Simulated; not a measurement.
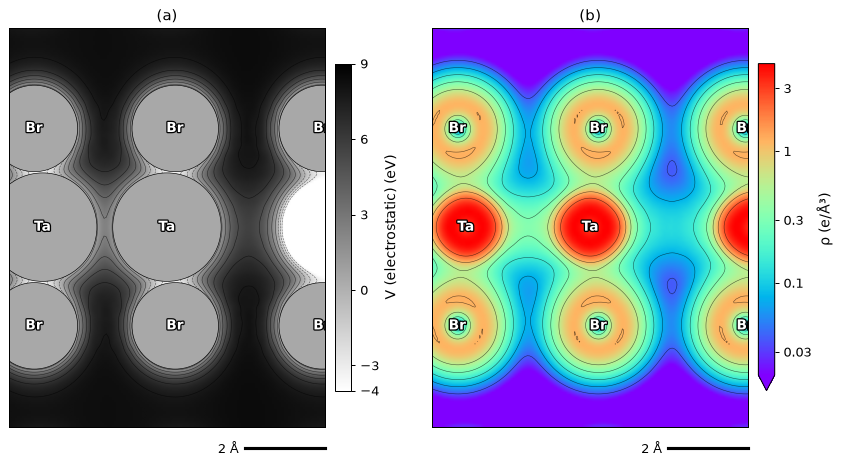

The picture shows: TaBr4. (a) electrostatic potential (local pseudopotential plus Hartree) felt by an electron; (b) valence electron density on the (011̄) plane of the conventional cell. Grey discs cover the atomic cores in the potential map.

Space group P-1; a generated structure, not necessarily the stable one.

Computed with DFT PBE, scalar-relativistic, plane waves, PAW.

**Read the bonding off the picture.**

- The plane passes through Ta and Br nuclei.
- Ta–Br (2.47 Å): the density is about 0.59 e/Å³ at the midpoint.
- Ta–Ta (3.10 Å): the density is about 0.33 e/Å³ at the midpoint.
- Between the atoms the lowest density in this plane is 0.002 e/Å³.
- Outside the cores the potential energy rises away from the atoms and is highest about 2.7 Å from the nearest atoms; its zero is arbitrary.

Cost: the PBE single point behind this (10 atoms in its input) took 12 min (wall time) on one thread of Intel Xeon at 2.5 GHz (Skylake/Cascade Lake), with a peak memory of 1.6 GiB. The host was shared with other jobs. The program was a development build.
